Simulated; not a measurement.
## What other settings do to the phonons of (BP)3(GaN)1 [001] superlattice, started as zinc blende

Wanted: the effect of changed and faulty phonon settings on (BP)3(GaN)1 [001] superlattice, started as zinc blende.

Main program and level: unnamed code; DFT LDA, scalar-relativistic, plane waves, PAW.

The structure was built from a prototype and need not be the compound's stable phase.

### 1. Starting point

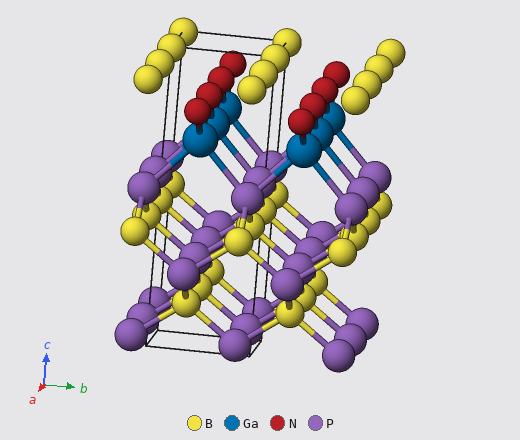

The cell as given, from a free direction (boron yellow, gallium blue, nitrogen red, phosphorus purple). 3×2×1 cells are drawn. Bonds to atoms that aren't drawn are left out. Some periodic images of atoms are drawn too.

### 2. Zone-centre response

The cell comes from relaxations at this level that are not shown. The zone centre is the only wavevector solved here; it holds the modes that light can see, as far as symmetry allows. No field response is asked, since the mesh shows no gap.

input.yaml reads:

```yaml
crystal:
  lattice:
    - [2.2590400244, 2.2590400244, 0.0]
    - [-2.2145071592, 2.2145071592, 0.0]
    - [0.0, 0.0, 9.1062624344]
  atoms:
    - { symbol: B, position: [0.0, 0.0, -0.0051625517] }
    - { symbol: B, position: [0.5, 0.5, 0.2403853969] }
    - { symbol: B, position: [0.0, 0.0, 0.4878969646] }
    - { symbol: Ga, position: [0.5, 0.5, 0.7853403341] }
    - { symbol: "N", position: [0.0, 0.5, 0.9059349428] }
    - { symbol: P, position: [0.5, 0.0, 0.1167798499] }
    - { symbol: P, position: [0.0, 0.5, 0.3624645512] }
    - { symbol: P, position: [0.5, 0.0, 0.6063605122] }
kpoints:
  mp_grid: { grid: [12, 12, 4] }
hamiltonian:
  xc: lda
scf:
  occupations: { method: methfessel_paxton, width: 0.2 }
output:
  eigenvalues: true
phonons:
  method: dfpt
```

Started as:

```console
$ dft run input.yaml --threads 8 --pin off --max-ram 14336MiB --backend cpu --events-out ev --progress --plain --runs-dir out
```

Numbers of over 12 decimals in the logs are rounded to 6 here.

The program printed:

```text
zone centre: on kpoints.mp_grid the ground state, and the responses unless they are solved on pairs of k-points, stand on 222 of the mesh's 576 k-points, reduced under 2 symmetry operations, with k and −k counted as one. Each operation leaves every solved displacement unchanged or reverses it
Engine: dft, x86_64-unknown-linux-gnu
Pseudopotentials: kind: paw
Pseudopotential: B, paw, valence charge 3, recommended cutoff 420 eV (normal), B.paw
Pseudopotential: Ga, paw, valence charge 13, recommended cutoff 420 eV (normal), Ga.paw
Pseudopotential: N, paw, valence charge 5, recommended cutoff 420 eV (normal), N.paw
Pseudopotential: P, paw, valence charge 5, recommended cutoff 420 eV (normal), P.paw
Functional definition: SPW92
  exchange = slater_x
  correlation = pw_c
Crystal: 8 atoms, lattice volume = 91.111 Å³
Basis set: ecut = 420 eV, 1799 PW (Γ), exchange–correlation on 48×48×128 points (8 copies of the dense FFT grid, shifted against one another)
Bands: 29, of which v1, the nominal top of the filled ones, is band 21 counted from 1 (20 counted from 0)
Symmetry: 4 space group operations
k-points: 222 of 576 (irreducible under 2 space group operations, time reversal used)
Non-local potential: B, projectors of the file, l = 0: 2, l = 1: 2, l = 2: 1
Non-local potential: Ga, projectors of the file, l = 0: 2, l = 1: 2, l = 2: 3, l = 3: 1
Non-local potential: N, projectors of the file, l = 0: 2, l = 1: 2, l = 2: 1
Non-local potential: P, projectors of the file, l = 0: 2, l = 1: 2, l = 2: 2
PAW form: soft (Blöchl's): semilocal exchange-correlation on the pseudo side does not see the compensation charge
PAW frozen core: B, regenerated for the run's functional, and the local potential with it (the file was generated under x = pbe(κ = 0.804, μ = 0.219515), c = pbe(β = 0.066725))
PAW frozen core: Ga, regenerated for the run's functional, and the local potential with it (the file was generated under x = pbe(κ = 0.804, μ = 0.219515), c = pbe(β = 0.066725))
PAW frozen core: N, regenerated for the run's functional, and the local potential with it (the file was generated under x = pbe(κ = 0.804, μ = 0.219515), c = pbe(β = 0.066725))
PAW frozen core: P, regenerated for the run's functional, and the local potential with it (the file was generated under x = pbe(κ = 0.804, μ = 0.219515), c = pbe(β = 0.066725))
PAW one-centre angular grid: B, 110 points (default); XC on 64 Gauss nodes
PAW one-centre angular grid: Ga, 590 points (default); XC on 64 Gauss nodes
PAW one-centre angular grid: N, 110 points (default); XC on 64 Gauss nodes
PAW one-centre angular grid: P, 110 points (default); XC on 64 Gauss nodes
Initial density: superposition of atomic densities (neutral atoms: chi_scale 0, normalization atom), corrected by the library's trained network
Initial wavefunctions: pseudopotential atomic-orbital guess
Functional: x = slater, c = lda
SCF iter   1: F=—  HF=-6710.280907 eV  |F-HF|=—  |Δ(HF+E_count)|=         —  Δρ=8.87e-3  dr2=8.80e-2  ethr=1.77e-3  ⟨swp⟩=6.5  Hψ=33026  notcnv=0
preconditioner: auto → Kerker (q_TF=auto, 2.398 Å⁻¹)  [metal: Δε(μ)=0.005 eV  Ē_g=12.934 eV  σ=0.200 eV  W_gap=0.02  n_scr=18 (ndim 8)  ℏωp=25.2 eV  f_vac=0.000  D(μ)=0.86/eV (n_scr^D=2)]
SCF iter   2: F=—  HF=-6710.265268 eV  |F-HF|=—  |Δ(HF+E_count)|=   1.56e-2  S|Δr|=    0.00e0  Δρ=3.82e-3  dr2=1.67e-2  ethr=2.10e-4  ⟨swp⟩=1.1  Hψ=8316  notcnv=0
SCF iter   3: F=—  HF=-6710.261886 eV  |F-HF|=—  |Δ(HF+E_count)|=   3.38e-3  S|Δr|=    0.00e0  Δρ=1.35e-3  dr2=2.77e-3  ethr=3.98e-5  ⟨swp⟩=2.2  Hψ=8448  notcnv=0
SCF iter   4: F=—  HF=-6710.261315 eV  |F-HF|=—  |Δ(HF+E_count)|=   5.71e-4  S|Δr|=    0.00e0  Δρ=3.52e-4  dr2=3.10e-4  ethr=6.60e-6  ⟨swp⟩=2.4  Hψ=10364  notcnv=0
SCF iter   5: F=—  HF=-6710.261276 eV  |F-HF|=—  |Δ(HF+E_count)|=   3.90e-5  S|Δr|=    0.00e0  Δρ=1.58e-4  dr2=9.16e-5  ethr=7.37e-7  ⟨swp⟩=2.9  Hψ=11459  notcnv=0
SCF iter   6: F=—  HF=-6710.261262 eV  |F-HF|=—  |Δ(HF+E_count)|=   1.39e-5  S|Δr|=    0.00e0  Δρ=8.22e-5  dr2=2.78e-5  ethr=2.18e-7  ⟨swp⟩=2.0  Hψ=7939  notcnv=0
SCF iter   7: F=—  HF=-6710.261256 eV  |F-HF|=—  |Δ(HF+E_count)|=   5.77e-6  S|Δr|=    0.00e0  Δρ=4.63e-5  dr2=5.47e-6  ethr=6.62e-8  ⟨swp⟩=2.3  Hψ=9906  notcnv=0
SCF iter   8: F=—  HF=-6710.261255 eV  |F-HF|=—  |Δ(HF+E_count)|=   1.54e-6  S|Δr|=    0.00e0  Δρ=1.36e-5  dr2=5.70e-7  ethr=1.30e-8  ⟨swp⟩=2.0  Hψ=10076  notcnv=0
SCF iter   9: F=—  HF=-6710.261254 eV  |F-HF|=—  |Δ(HF+E_count)|=   3.96e-7  S|Δr|=    0.00e0  Δρ=3.32e-6  dr2=1.44e-8  ethr=1.36e-9  ⟨swp⟩=2.0  Hψ=7225  notcnv=0
SCF iter  10: F=—  HF=-6710.261254 eV  |F-HF|=—  |Δ(HF+E_count)|=   1.44e-9  S|Δr|=    0.00e0  Δρ=9.26e-7  dr2=1.07e-9  ethr=3.42e-11  ⟨swp⟩=2.1  Hψ=10362  notcnv=0
SCF iter  11: F=—  HF=-6710.261254 eV  |F-HF|=—  |Δ(HF+E_count)|=  7.00e-11  S|Δr|=    0.00e0  Δρ=2.12e-7  dr2=1.24e-10  ethr=2.55e-12  ⟨swp⟩=2.3  Hψ=10397  notcnv=0
SCF iter  12: F=—  HF=-6710.261254 eV  |F-HF|=—  |Δ(HF+E_count)|=  1.36e-11  S|Δr|=    0.00e0  Δρ=8.87e-8  dr2=2.37e-11  ethr=1.00e-12  ⟨swp⟩=1.2  Hψ=6046  notcnv=0
SCF iter  13: F=-6710.261254 eV  HF=-6710.261254 eV  |F-HF|=1.82e-12  |Δ(HF+E_count)|=  3.64e-12  S|Δr|=    0.00e0  Δρ=3.88e-8  dr2=2.71e-12  ethr=1.00e-12  ⟨swp⟩=11.9  Hψ=34228  notcnv=0
SCF 1 converged in 13 iterations: F = -6710.261254 eV  dr2 = 2.71e-12
  greatest PAW one-centre occupation: 0.995 electrons in one spin orbital (limit 2), on the Ga atom at site 3 (counted from 0), in its partial waves of l = 2
DFPT response loops at Γ: preconditioner auto → Kerker (q_TF=auto, 2.398 Å⁻¹) (partly filled bands, converged f_vac=0.000); β = 1.00, the filter's whole step (`scf.mixing.beta` (0.50) is not read by the response loops under this deck's `scf.mixing.preconditioner`; to damp them name `kerker` or `kerker_dos`, under which they read `scf.mixing.beta`, and type it under 1.00, their step now; both keys bind the ground state too); Broyden in place of MSR1
SCF converged after 13 iterations
Stability not checked: this state was not tested for a lower state beside it, because cold or Methfessel-Paxton smearing, or corrected tetrahedra, fill the levels in a way that the test cannot read (fill_not_monotonic; see scf.lower_state_search)
Free energy (F): -6710.261254 eV
Harris-Foulkes:  -6710.261254 eV  (|F-HF|=1.82e-12)
Internal energy: -6710.258067 eV  (E = F + TS)
E sigma→0 (E₀):  -6710.260457 eV
Entropy (-TS):   -0.003188 eV (-0.398 meV/atom)
Fermi energy:    11.010142 eV
--- Per-component energies (eV) ---
  E_band       = 45.354963
  E_kinetic    = 615.190281
  E_local      = -3021.143847  (includes V_loc(G=0)·N_el)
  E_nonlocal   = 616.861336
  E_hartree    = 1371.026789
  E_xc         = -412.631129
  E_vxc        = -437.737043  (∫ρ·V_xc dr)
  E_paw        = -3869.933422  (= ΣΔE_a)
  E_vpaw       = -469.869338  (= ΣTr[D̂ρ^β])
  E_aug_tail   = -0.000020  (compensation charges beyond the density's cutoff)
  E_ewald      = -2011.926138
  E_core_change = 2.298081  (= ΣΔE_core)
  E_smearing   = -0.003188  (= −TS)
  E_closure    = 0.000000  (closes the sum)
  Σ components = -6710.261254   (vs F -6710.261254, Δ=0.00e0)
--- Band table (eV; the first three rows and the last of 222) ---
  k-point 0: bands = [... 17 lower, 8.0052, 9.1625, 9.6859, 10.4717, 11.1890, 11.5530, 11.6762, 12.5334, ... 4 higher]
  k-point 1: bands = [... 17 lower, 8.0945, 8.8074, 9.4964, 10.5370, 11.0265, 11.5055, 11.7528, 12.5599, ... 4 higher]
  k-point 2: bands = [... 17 lower, 8.1106, 8.1854, 9.2801, 10.5878, 10.8733, 11.4559, 11.8425, 12.6185, ... 4 higher]
  k-point 221: bands = [... 17 lower, 4.9224, 4.9767, 5.1778, 5.3945, 12.1235, 12.2549, 12.3920, 12.8209, ... 4 higher]
--- Phonons (Γ-DFPT): 16 representative perturbations + reference, on 222 of 576 k-points (Σ response iterations 52) ---
  k mesh reduced under 2 symmetry operations, with k and −k counted as one. Each operation leaves every solved displacement unchanged or reverses it
  ASR residual: 7.302e-5 → 0.000e0 eV/Å²; symmetrization residual: 8.494e-7 eV/Å²
  ASR residual per site (eV/Å²): 1.78e-5 8.44e-6 1.75e-5 1.31e-5 7.30e-5 2.45e-5 1.20e-5 1.43e-5
  Γ frequencies (cm⁻¹): -207.01 0.00 0.00 0.00 133.67 158.88 229.39 238.47 261.42 288.25 345.72 352.52 370.19 489.04 590.98 597.73 733.58 741.60 789.73 792.82 797.78 807.16 820.54 831.25
  non-analytic LO–TO correction: not included (Born effective charges unavailable; polar crystals: no LO–TO splitting at Γ)
```

Elapsed: 2.1 min, on 8 threads of Intel Xeon Platinum 8259CL at 2.50GHz (Skylake/Cascade Lake), shared host; peak memory 2.4 GiB; 14 min of CPU time.

This step gave:

| Item | Value |
| --- | --- |
| volume per atom | 11.39 Å³ |
| gap on the k-mesh | 0 eV |
| sum-rule residual before enforcement | 7.30e-5 eV/Å² |
| point group | mm2 |
| highest optical mode at the zone centre (no LO-TO term) | 831.2 cm⁻¹ |
| lowest optical zone-centre mode | -207.0 cm⁻¹ |

Patterns of degenerate modes are one choice out of their space. The modes at Γ (shares of kinetic energy by element, %) (negative means imaginary):

```
mode  frequency (cm⁻¹)  symmetry  B %  Ga %  N %  P %
   1            -207.0        B1   63     1   36    0
   2               0.0  acoustic   16    33    7   44
   3               0.0  acoustic   16    33    7   44
   4               0.0  acoustic   16    33    7   44
   5             133.7        B1   11    40    7   42
   6             158.9        B2   12    48    4   36
   7             229.4        B2   20     7    0   73
   8             238.5        B1   22     1   15   61
   9             261.4        A1   10    54    0   36
  10             288.2        B2   20     3    0   77
  11             345.7        B1   27     6   19   48
  12             352.5        A1   20     0    7   73
  13             370.2        B1   11    20   15   54
  14             489.0        A1    5     9    6   80
  15             591.0        A1   10     3   58   29
  16             597.7        B2    5     9   79    7
  17             733.6        B1   76     0    0   24
  18             741.6        B2   78     0    1   21
  19             789.7        A1   85     0    1   14
  20             792.8        B2   76     0    2   21
  21             797.8        B1   75     0    0   25
  22             807.2        A1   75     0   20    5
  23             820.5        A1   81     0    1   18
  24             831.2        B2   73     0    7   19
```

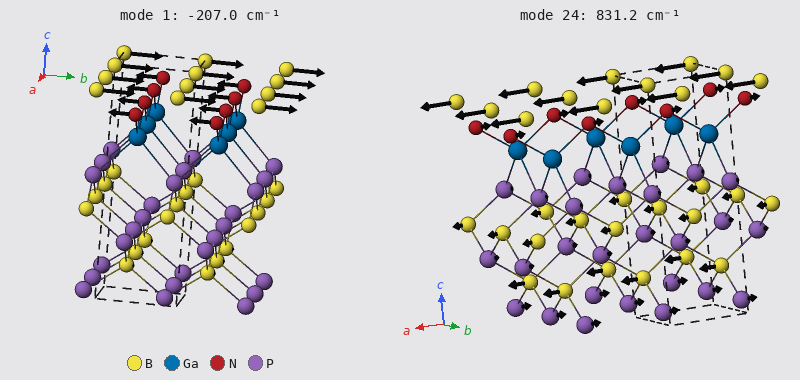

Displacement patterns of modes 1 and 24 at Γ; arrows are exaggerated. Bonds to atoms that aren't drawn are left out. 3×2×1 cells are drawn. Some periodic images of atoms are drawn too.

Before it was imposed, the acoustic sum rule was missed by 7.3e-5 eV/Å². Small misses are needed for a sound result but don't prove that mesh and cutoff are converged. The lowest optical mode is imaginary, 207.0i cm⁻¹, so the energy falls along it.

### 3. Test: Fermi-Dirac smearing 1 eV

The change under test: Fermi-Dirac smearing 1 eV. Smearing changes how the states near the Fermi level or the gap screen a displacement. Against the base run the input also has a 2×2×1 q mesh and a cap on SCF iterations.

input.yaml, the sections that differ from step 2:

```yaml
scf:
  occupations: { method: fermi_dirac, width: 1.0 }
  max_iter: 70
phonons:
  method: dfpt
  qmesh: [2, 2, 1]
  temperatures: { t_max: 1000, t_step: 50 }
  qpath:
    path:
      - [[0.0, 0.0, 0.0], [0.0, 0.5, 0.0], [0.5, 0.5, 0.0], [0.5, 0.0, 0.0], [0.0, 0.0, 0.0], [0.0, 0.0, -0.5], [0.0, 0.5, -0.5], [0.5, 0.5, -0.5], [0.5, 0.0, -0.5], [0.0, 0.0, -0.5]]
      - [[0.0, 0.5, 0.0], [0.0, 0.5, -0.5]]
      - [[0.5, 0.0, 0.0], [0.5, 0.0, -0.5]]
      - [[0.5, 0.5, 0.0], [0.5, 0.5, -0.5]]
    npoints: 10
# crystal, kpoints, hamiltonian, output: as in step 2
```

The program printed:

```text
band count auto-derived: 40 (N_el = 42.0; filled up to band 21; 29 by the electrons, moments and atoms)
Engine: dft, x86_64-unknown-linux-gnu
Pseudopotentials: kind: paw
Pseudopotential: B, paw, valence charge 3, recommended cutoff 420 eV (normal), B.paw
Pseudopotential: Ga, paw, valence charge 13, recommended cutoff 420 eV (normal), Ga.paw
Pseudopotential: N, paw, valence charge 5, recommended cutoff 420 eV (normal), N.paw
Pseudopotential: P, paw, valence charge 5, recommended cutoff 420 eV (normal), P.paw
Functional definition: SPW92
  exchange = slater_x
  correlation = pw_c
Crystal: 8 atoms, lattice volume = 91.111 Å³
Basis set: ecut = 420 eV, 1799 PW (Γ), exchange–correlation on 48×48×128 points (8 copies of the dense FFT grid, shifted against one another)
Bands: 40, of which v1, the nominal top of the filled ones, is band 21 counted from 1 (20 counted from 0)
Symmetry: 4 space group operations
k-points: 147 of 576 (time reversal used)
Non-local potential: B, projectors of the file, l = 0: 2, l = 1: 2, l = 2: 1
Non-local potential: Ga, projectors of the file, l = 0: 2, l = 1: 2, l = 2: 3, l = 3: 1
Non-local potential: N, projectors of the file, l = 0: 2, l = 1: 2, l = 2: 1
Non-local potential: P, projectors of the file, l = 0: 2, l = 1: 2, l = 2: 2
PAW form: soft (Blöchl's): semilocal exchange-correlation on the pseudo side does not see the compensation charge
PAW frozen core: B, regenerated for the run's functional, and the local potential with it (the file was generated under x = pbe(κ = 0.804, μ = 0.219515), c = pbe(β = 0.066725))
PAW frozen core: Ga, regenerated for the run's functional, and the local potential with it (the file was generated under x = pbe(κ = 0.804, μ = 0.219515), c = pbe(β = 0.066725))
PAW frozen core: N, regenerated for the run's functional, and the local potential with it (the file was generated under x = pbe(κ = 0.804, μ = 0.219515), c = pbe(β = 0.066725))
PAW frozen core: P, regenerated for the run's functional, and the local potential with it (the file was generated under x = pbe(κ = 0.804, μ = 0.219515), c = pbe(β = 0.066725))
PAW one-centre angular grid: B, 110 points (default); XC on 64 Gauss nodes
PAW one-centre angular grid: Ga, 590 points (default); XC on 64 Gauss nodes
PAW one-centre angular grid: N, 110 points (default); XC on 64 Gauss nodes
PAW one-centre angular grid: P, 110 points (default); XC on 64 Gauss nodes
Initial density: superposition of atomic densities (neutral atoms: chi_scale 0, normalization atom), corrected by the library's trained network
Initial wavefunctions: pseudopotential atomic-orbital guess
Functional: x = slater, c = lda
SCF iter   1: F=—  HF=-6712.229670 eV  |F-HF|=—  |Δ(HF+E_count)|=         —  Δρ=1.23e-2  dr2=1.48e-1  ethr=1.77e-3  ⟨swp⟩=7.8  Hψ=30426  notcnv=0
preconditioner: auto → Kerker (q_TF=auto, 2.398 Å⁻¹)  [metal: Δε(μ)=0.056 eV  Ē_g=15.981 eV  σ=1.000 eV  W_gap=0.01  n_scr=18 (ndim 8)  ℏωp=25.2 eV  f_vac=0.000  D(μ)=1.41/eV (n_scr^D=4)]
SCF iter   2: F=—  HF=-6712.205685 eV  |F-HF|=—  |Δ(HF+E_count)|=   2.40e-2  Δρ=6.99e-3  dr2=5.74e-2  ethr=3.54e-4  ⟨swp⟩=1.0  Hψ=7056  notcnv=0
SCF iter   3: F=—  HF=-6712.191528 eV  |F-HF|=—  |Δ(HF+E_count)|=   1.42e-2  Δρ=1.22e-3  dr2=2.14e-3  ethr=1.37e-4  ⟨swp⟩=2.2  Hψ=8455  notcnv=0
SCF iter   4: F=—  HF=-6712.191100 eV  |F-HF|=—  |Δ(HF+E_count)|=   4.29e-4  Δρ=7.46e-4  dr2=5.64e-4  ethr=5.10e-6  ⟨swp⟩=2.3  Hψ=10257  notcnv=0
SCF iter   5: F=—  HF=-6712.190866 eV  |F-HF|=—  |Δ(HF+E_count)|=   2.33e-4  Δρ=2.38e-4  dr2=8.79e-5  ethr=1.34e-6  ⟨swp⟩=2.5  Hψ=10486  notcnv=0
SCF iter   6: F=—  HF=-6712.190850 eV  |F-HF|=—  |Δ(HF+E_count)|=   1.66e-5  Δρ=8.57e-5  dr2=1.65e-5  ethr=2.09e-7  ⟨swp⟩=2.0  Hψ=7744  notcnv=0
SCF iter   7: F=—  HF=-6712.190847 eV  |F-HF|=—  |Δ(HF+E_count)|=   2.88e-6  Δρ=1.87e-5  dr2=1.85e-6  ethr=3.94e-8  ⟨swp⟩=1.4  Hψ=6262  notcnv=0
SCF iter   8: F=—  HF=-6712.190847 eV  |F-HF|=—  |Δ(HF+E_count)|=   4.84e-8  Δρ=4.85e-6  dr2=9.42e-8  ethr=4.40e-9  ⟨swp⟩=2.1  Hψ=7506  notcnv=0
SCF iter   9: F=—  HF=-6712.190847 eV  |F-HF|=—  |Δ(HF+E_count)|=   6.57e-9  Δρ=1.60e-6  dr2=6.09e-9  ethr=2.24e-10  ⟨swp⟩=2.6  Hψ=10597  notcnv=0
SCF iter  10: F=—  HF=-6712.190847 eV  |F-HF|=—  |Δ(HF+E_count)|=   1.56e-9  Δρ=3.40e-7  dr2=3.39e-10  ethr=1.45e-11  ⟨swp⟩=2.4  Hψ=8080  notcnv=0
SCF iter  11: F=—  HF=-6712.190847 eV  |F-HF|=—  |Δ(HF+E_count)|=   4.75e-9  Δρ=1.31e-7  dr2=2.77e-11  ethr=1.00e-12  ⟨swp⟩=2.4  Hψ=9872  notcnv=0
SCF iter  12: F=-6712.190847 eV  HF=-6712.190847 eV  |F-HF|=3.64e-12  |Δ(HF+E_count)|=   3.33e-8  Δρ=2.97e-8  dr2=9.06e-13  ethr=1.00e-12  ⟨swp⟩=5.9  Hψ=28662  notcnv=0
SCF 1 converged in 12 iterations: F = -6712.190847 eV  dr2 = 9.06e-13
[...]
phonons: the bands overlap, so this run is a metal and interpolates without the dipole-dipole term. If the crystal is really an insulator or semiconductor, its LO-TO splitting is missing
NSCF: frozen V_eff on 147 k-points
NSCF: frozen V_eff on 222 k-points
DFPT response loops at q = (0, 0, 0) (fractional): preconditioner auto → Kerker (q_TF=auto, 2.398 Å⁻¹) (partly filled bands, converged f_vac=0.000); β = 1.00, the filter's whole step (`scf.mixing.beta` (0.50) is not read by the response loops under this deck's `scf.mixing.preconditioner`; to damp them name `kerker` or `kerker_dos`, under which they read `scf.mixing.beta`, and type it under 1.00, their step now; both keys bind the ground state too); Broyden in place of MSR1
NSCF: frozen V_eff on 444 k-points
DFPT response loops at q = (0, -0.5, 0) (fractional): mixed as the last ones told, above
NSCF: frozen V_eff on 444 k-points
DFPT response loops at q = (-0.5, 0, 0) (fractional): mixed as the last ones told, above
NSCF: frozen V_eff on 444 k-points
DFPT response loops at q = (-0.5, -0.5, 0) (fractional): mixed as the last ones told, above
```

Wall time 9.1 min (8 threads); peak memory 2.5 GiB.

The run was cut off at the time limit after its SCF cycle had converged; no result of it is taken.

The program's message: “Warning: RAYON_”

The fault put into the input: a smearing of electronvolts.

(Part 1 of 2 ends here.)

[Logs are printed without paths, hosts, clocks, repeated set-up lines and the standing remarks that a program may print on its own settings, such as how far it seeks lower states.]

[Hosts, paths, dates, database ids (printed as entryN), source tags and the programs' standing remarks are cut or masked in the printed files.]
